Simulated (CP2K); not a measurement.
**C2HF2Si (SMILES [C]#C[SiH](F)F) at UPBE/DZVP-MOLOPT-SR-GTH (core potential)**

What is the energy change on altering one bond length of C2HF2Si at UPBE/DZVP-MOLOPT-SR-GTH (core potential)? 

Program for the calculation: CP2K 2026.2.

4 further runs of the same task are left out: 3 that didn't finish, 1 set aside as unsound or not needed.

## (1) The molecule

C2HF2Si has 6 atoms, charge 0, and is taken as a doublet. SMILES: `[C]#C[SiH](F)F`. Geometry: relaxed at PBE0-D4/def2-TZVP.

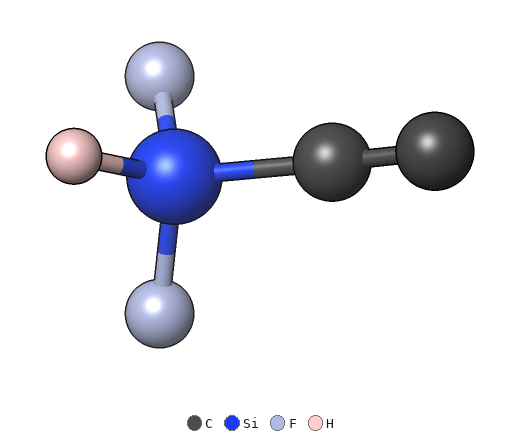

The structure, seen from a chosen angle (carbon dark grey, silicon blue, fluorine light blue, hydrogen pink).

## (2) The energy at UPBE/DZVP-MOLOPT-SR-GTH (core potential)

Input file molecule.inp:

```
&FORCE_EVAL
  METHOD QS
  &DFT
    BASIS_SET_FILE_NAME BASIS_MOLOPT
    POTENTIAL_FILE_NAME GTH_POTENTIALS
    CHARGE 0
    MULTIPLICITY 2
    LSD T
    &QS
      METHOD GPW
      EPS_DEFAULT 1.0E-10
    &END QS
    &MGRID
      CUTOFF 400
      REL_CUTOFF 50
      NGRIDS 4
    &END MGRID
    ! cluster boundary conditions
    &POISSON
      PERIODIC NONE
      POISSON_SOLVER MULTIPOLE
    &END POISSON
    ! self-consistent field
    &SCF
      SCF_GUESS ATOMIC
      EPS_SCF 1.0E-05
      MAX_SCF 40
      &OT ON
        MINIMIZER DIIS
        PRECONDITIONER FULL_ALL
      &END OT
      &OUTER_SCF
        EPS_SCF 1.0E-05
        MAX_SCF 2
      &END OUTER_SCF
    &END SCF
    &XC
      &XC_FUNCTIONAL PBE
      &END XC_FUNCTIONAL
    &END XC
    ! extra output
    &PRINT
      &MOMENTS
        PERIODIC F
        REFERENCE COM
        MAX_MOMENT 1
      &END MOMENTS
      &MO_CUBES
        NLUMO 2
        NHOMO -1
        WRITE_CUBE F
      &END MO_CUBES
      &HIRSHFELD OFF
      &END HIRSHFELD
    &END PRINT
  &END DFT
  &SUBSYS
    &CELL
      ABC [angstrom] 9.4 10.5 9.2
      PERIODIC NONE
    &END CELL
    &COORD
      SCALED T
      C    0.62194681   0.33104286   0.62170109
      C    0.57800000   0.42651905   0.56308152
      Si   0.51115957   0.57335714   0.48545109
      F    0.37319149   0.54278571   0.39385326
      F    0.62680851   0.62899524   0.37829891
      H    0.47713830   0.66895714   0.59660326
    &END COORD
    &KIND C
      BASIS_SET DZVP-MOLOPT-SR-GTH-q4
      POTENTIAL GTH-PBE-q4
    &END KIND
    &KIND Si
      BASIS_SET DZVP-MOLOPT-SR-GTH-q4
      POTENTIAL GTH-PBE-q4
    &END KIND
    &KIND F
      BASIS_SET DZVP-MOLOPT-SR-GTH-q7
      POTENTIAL GTH-PBE-q7
    &END KIND
    &KIND H
      BASIS_SET DZVP-MOLOPT-SR-GTH-q1
      POTENTIAL GTH-PBE-q1
    &END KIND
  &END SUBSYS
&END FORCE_EVAL

&GLOBAL
  PROJECT molecule
  RUN_TYPE ENERGY
  PRINT_LEVEL MEDIUM
&END GLOBAL
```

Run with:

```
$ OMP_NUM_THREADS=1 cp2k.psmp -i molecule.inp -o molecule.out
```

Output:

```text
CP2K| version string:                                       CP2K version 2026.2
[...]
 GLOBAL| Method name                                                        CP2K
[...]
 GLOBAL| Run type                                                         ENERGY
[...]
 DFT| Spin unrestricted (spin-polarized) Kohn-Sham calculation               UKS
 DFT| Multiplicity                                                             2
[...]
 DFT| Charge                                                                   0
[...]
 FUNCTIONAL| PBE:
 QS| Method:                                                                 GPW
[...]
 QS| Density cutoff [a.u.]:                                                200.0
[...]
 QS| Relative density cutoff [a.u.]:                                        25.0
[...]
                             - Atoms:                                          6
[...]
                             - Spherical basis functions:                     70
[...]
 Number of electrons:                                                         14
[...]
     1 OT DIIS     0.15E+00    4.6     0.14189749       -60.9706392639 -6.10E+01
[...]
     3 OT DIIS     0.15E+00    4.8     0.00000978       -64.2965203824 -2.32E-07
  *** SCF run converged in     3 steps ***
[...]
  Overlap energy of the core charge distribution:               0.00001224272789
  Self energy of the core charge distribution:               -166.96334768526654
  Core Hamiltonian energy:                                     47.30917876675757
  Hartree energy:                                              69.68001410345821
  Exchange-correlation energy:                                -14.32237781005877
  Total energy:                                               -64.29652038238166
[...]
                     Mulliken Population Analysis
 #  Atom  Element  Kind  Atomic population (alpha,beta) Net charge  Spin moment
       1     C        1         2.486175     1.387214     0.126612     1.098961
       2     C        1         1.981311     2.120094    -0.101405    -0.138784
       3     Si       2         1.770421     1.737390     0.492189     0.033032
       4     F        3         3.645577     3.643580    -0.289157     0.001997
       5     F        3         3.645757     3.643708    -0.289464     0.002049
       6     H        4         0.470760     0.468015     0.061225     0.002745
 # Total charge and spin       14.000000    13.000000    -0.000000     1.000000
[...]
  Dipole moment [Debye]
    X=  0.1918667E+00 Y= -0.2684371E+00 Z=  0.1449308E+01  Total=      1.4863935
[...]
 HOMO - LUMO gap [eV] :    1.758334
 ENERGY| Total FORCE_EVAL ( QS ) energy [hartree]            -64.296520382381658
[...]
```

Run time: 3.5 min. Hardware: 1 thread of Intel Xeon Platinum 8259CL at 2.50GHz (Skylake/Cascade Lake), shared host; peak memory 1 GiB.

## (3) The distorted shape

Input file qs.inp:

```
&GLOBAL
  PROJECT qs
  RUN_TYPE ENERGY
  PRINT_LEVEL MEDIUM
&END GLOBAL

&FORCE_EVAL
  METHOD QUICKSTEP
  &DFT
    BASIS_SET_FILE_NAME BASIS_MOLOPT
    POTENTIAL_FILE_NAME GTH_POTENTIALS
    MULTIPLICITY 2
    UKS T
    &QS
      METHOD GPW
      EPS_DEFAULT 1.0E-10
    &END QS
    &MGRID
      CUTOFF 400
      REL_CUTOFF 50
      NGRIDS 4
    &END MGRID
    &POISSON
      PERIODIC NONE
      POISSON_SOLVER MULTIPOLE
    &END POISSON
    &SCF
      SCF_GUESS ATOMIC
      EPS_SCF 1.0E-05
      MAX_SCF 40
      &OT
        MINIMIZER CG
        PRECONDITIONER FULL_ALL
      &END OT
      &OUTER_SCF
        EPS_SCF 1.0E-05
        MAX_SCF 5
      &END OUTER_SCF
    &END SCF
    &XC
      &XC_FUNCTIONAL PBE
      &END XC_FUNCTIONAL
    &END XC
    &PRINT
      &MOMENTS
        PERIODIC F
        REFERENCE COM
        MAX_MOMENT 1
      &END MOMENTS
      &MO_CUBES
        NLUMO 2
        NHOMO -1
        WRITE_CUBE F
      &END MO_CUBES
      &HIRSHFELD OFF
      &END HIRSHFELD
    &END PRINT
  &END DFT
  &SUBSYS
    &CELL
      ABC 10.9 10.5 10.1
      PERIODIC NONE
    &END CELL
    &COORD
      C      2.414665    -1.699904     2.063430
      C      2.001565    -0.697404     1.524130
      Si     1.373265     0.844396     0.809930
      F     -1.479900     0.138200    -1.044000
      F      2.460365     1.428596    -0.175870
      H      1.053465     1.848196     1.832530
    &END COORD
    &TOPOLOGY
      &CENTER_COORDINATES
      &END CENTER_COORDINATES
    &END TOPOLOGY
    &KIND C
      BASIS_SET DZVP-MOLOPT-SR-GTH-q4
      POTENTIAL GTH-PBE-q4
    &END KIND
    &KIND Si
      BASIS_SET DZVP-MOLOPT-SR-GTH-q4
      POTENTIAL GTH-PBE-q4
    &END KIND
    &KIND F
      BASIS_SET DZVP-MOLOPT-SR-GTH-q7
      POTENTIAL GTH-PBE-q7
    &END KIND
    &KIND H
      BASIS_SET DZVP-MOLOPT-SR-GTH-q1
      POTENTIAL GTH-PBE-q1
    &END KIND
  &END SUBSYS
&END FORCE_EVAL
```

Run with:

```
$ OMP_NUM_THREADS=1 cp2k.psmp -i qs.inp -o qs.out
```

Output:

```text
CP2K| version string:                                       CP2K version 2026.2
[...]
 GLOBAL| Method name                                                        CP2K
[...]
 GLOBAL| Run type                                                         ENERGY
[...]
 DFT| Spin unrestricted (spin-polarized) Kohn-Sham calculation               UKS
 DFT| Multiplicity                                                             2
[...]
 DFT| Charge                                                                   0
[...]
 FUNCTIONAL| PBE:
 QS| Method:                                                                 GPW
[...]
 QS| Density cutoff [a.u.]:                                                200.0
[...]
 QS| Relative density cutoff [a.u.]:                                        25.0
[...]
                             - Atoms:                                          6
[...]
                             - Spherical basis functions:                     70
[...]
 Number of electrons:                                                         14
[...]
     1 OT CG       0.15E+00    3.9     0.12953229       -61.6773237803 -6.17E+01
[...]
     5 OT CG       0.21E+00    6.8     0.00000952       -64.1013445470 -4.92E-08
  *** SCF run converged in     5 steps ***
[...]
  Overlap energy of the core charge distribution:               0.00001223251446
  Self energy of the core charge distribution:               -166.96334768526654
  Core Hamiltonian energy:                                     46.76509554164586
  Hartree energy:                                              70.20125678383449
  Exchange-correlation energy:                                -14.10436141970182
  Total energy:                                               -64.10134454697355
[...]
                     Mulliken Population Analysis
 #  Atom  Element  Kind  Atomic population (alpha,beta) Net charge  Spin moment
       1     C        1         2.289207     1.613663     0.097130     0.675545
       2     C        1         2.052505     2.070311    -0.122816    -0.017805
       3     Si       2         1.618675     1.879876     0.501448    -0.261201
       4     F        3         3.975870     3.347221    -0.323090     0.628649
       5     F        3         3.613911     3.622574    -0.236485    -0.008663
       6     H        4         0.449831     0.466356     0.083813    -0.016525
 # Total charge and spin       14.000000    13.000000    -0.000000     1.000000
[...]
  Dipole moment [Debye]
    X=  0.2357760E+01 Y=  0.1980877E+01 Z=  0.2481904E+01  Total=      3.9550917
[...]
 HOMO - LUMO gap [eV] :    0.238232
 ENERGY| Total FORCE_EVAL ( QS ) energy [hartree]            -64.101344546973550
[...]
```

It took 11 min on 1 thread of Intel Xeon Platinum 8259CL at 2.50GHz (Skylake/Cascade Lake), shared host; peak memory 1.1 GiB.

## (4) Results

At UPBE/DZVP-MOLOPT-SR-GTH (core potential):

| quantity | value |
| --- | --- |
| first shape: total energy | -64.29652 Eh |
| first shape: dipole moment | 1.49 D |
| first shape: HOMO energy (highest over α and β) | -7.72 eV |
| first shape: LUMO energy (lowest over α and β) | -5.96 eV |
| first shape: ⟨S²⟩ | 0.782 |
| distorted shape: total energy | -64.10134 Eh |
| distorted shape: dipole moment | 3.96 D |
| distorted shape: HOMO energy (highest over α and β) | -7.09 eV |
| distorted shape: LUMO energy (lowest over α and β) | -6.85 eV |
| distorted shape: ⟨S²⟩ | 0.975 |
| energy change with the Si3–F4 bond stretched from 1.580 to 3.475 Å | 5.311 eV |

With the Si3–F4 bond stretched from 1.580 to 3.475 Å the energy rises by 5.31 eV (512 kJ/mol). The first shape isn't relaxed at this level, so the change isn't measured from a minimum. ⟨S²⟩ (distorted shape) is 0.97 where a pure doublet has 0.75: the reference is spin-contaminated.
